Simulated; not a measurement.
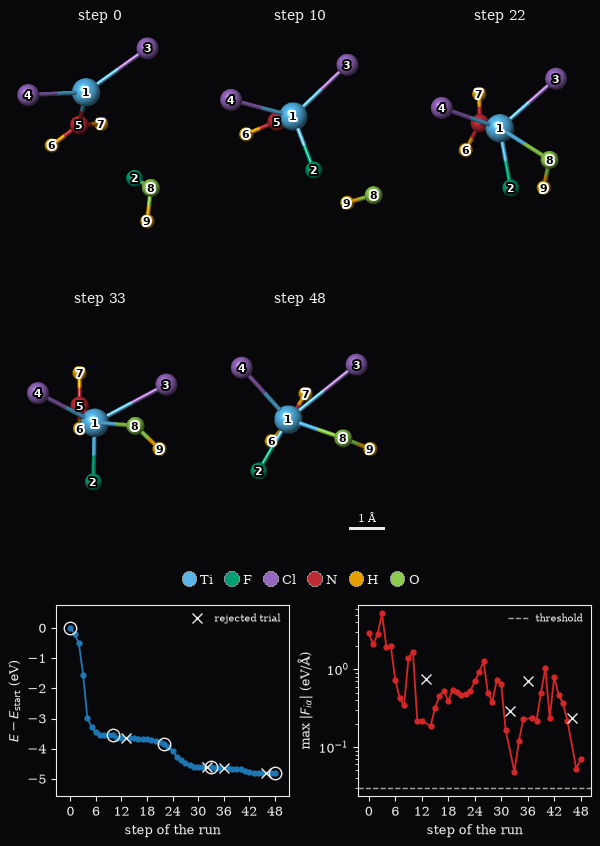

Frames of a relaxation of TiNH$_{3}$OCl$_{2}$F (multiplicity 2), marked on the history of the run. A ball-and-stick model, seen from a free direction.

The run was meant to prepare an end point of a later path (reaction) calculation, from a guessed geometry; whether the relaxed structure still is that end point isn't judged here.

These are results of UKS PBE/def2-SVP, not measurements. Set-up: collinear spin; force threshold 0.03 eV/Å; at most 50 steps.

> What happens along the run?

The relaxation stopped without meeting its thresholds, so the last structure isn't shown to be converged. After 44 accepted moves (48 points after the start) the energy has fallen by 4.811 eV. The largest force component goes from 2.9 to 0.069 eV/Å. The line search rejected the trial steps at points 13, 32, 36, 46 of the run, counted from 0. F2 moves most after the best rigid fit: 2.24 Å. By element the largest moves are F 2.24 Å, H 2.05 Å, Ti 1.42 Å, O 1.14 Å, Cl 1.09 Å, N 0.56 Å. Among the contacts that change: Cl3–O8 4.540 → 2.409 Å, Ti1–H9 4.693 → 2.595 Å, Ti1–O8 3.990 → 1.952 Å, F2–O8 1.349 → 2.764 Å. New bonds form, among them: Ti1–F2 (3.03 → 1.75 Å), Ti1–O8 (3.99 → 1.95 Å). Bonds break, among them: F2–O8 (1.35 → 2.76 Å). Among the angles between lasting bonds that change: Cl3–Ti1–Cl4 126.8° → 93.4°, Cl3–Ti1–N5 116.2° → 87.7°, H6–N5–H7 109.5° → 112.1°. Cost: 2.2 min on 4 threads of Intel(R) Xeon(R) 6975P-C (Granite Rapids) (shared host), peak memory 0.37 GiB. From step 0 to 10: O8 moves most (1.00 Å), energy −3.551 eV. From step 10 to 22: O8 moves most (1.19 Å), energy −0.287 eV. From step 22 to 33: O8 moves most (0.83 Å), energy −0.782 eV. From step 33 to 48: Cl3 moves most (1.17 Å), energy −0.192 eV.

| step | E − E(0), eV | largest force component, eV/Å | note |
| --- | --- | --- | --- |
| 0 | 0.0000 | 2.9218 |  |
| 1 | -0.1978 | 2.0950 |  |
| 2 | -0.5094 | 2.8109 |  |
| 3 | -1.5476 | 5.2091 |  |
| 4 | -2.9830 | 1.9270 |  |
| 5 | -3.2862 | 1.9766 |  |
| 6 | -3.4612 | 0.7354 |  |
| 7 | -3.5319 | 0.4229 |  |
| 8 | -3.5389 | 0.3439 |  |
| 9 | -3.5448 | 1.3820 |  |
| 10 | -3.5508 | 1.6877 |  |
| 12 | -3.6420 | 0.2181 |  |
| 14 | -3.6526 | 0.1858 |  |
| 16 | -3.6650 | 0.4508 |  |
| 18 | -3.6893 | 0.3918 |  |
| 20 | -3.7383 | 0.5044 |  |
| 22 | -3.8376 | 0.4754 |  |
| 24 | -4.0761 | 0.7041 |  |
| 26 | -4.3611 | 1.2608 |  |
| 28 | -4.5363 | 0.3841 |  |
| 30 | -4.6014 | 0.6450 |  |
| 32 | -4.6140 | 0.2921 | rejected |
| 34 | -4.6221 | 0.1191 |  |
| 36 | -4.6244 | 0.6989 | rejected |
| 38 | -4.6566 | 0.2194 |  |
| 40 | -4.6855 | 1.0290 |  |
| 42 | -4.7594 | 0.7867 |  |
| 44 | -4.7980 | 0.3645 |  |
| 46 | -4.8044 | 0.2388 | rejected |
| 48 | -4.8114 | 0.0693 |  |

Limits of the set-up: the start holds two separate molecules, 3.0 Å apart at their closest, whose relative position is a soft coordinate and is computed without a dispersion correction.
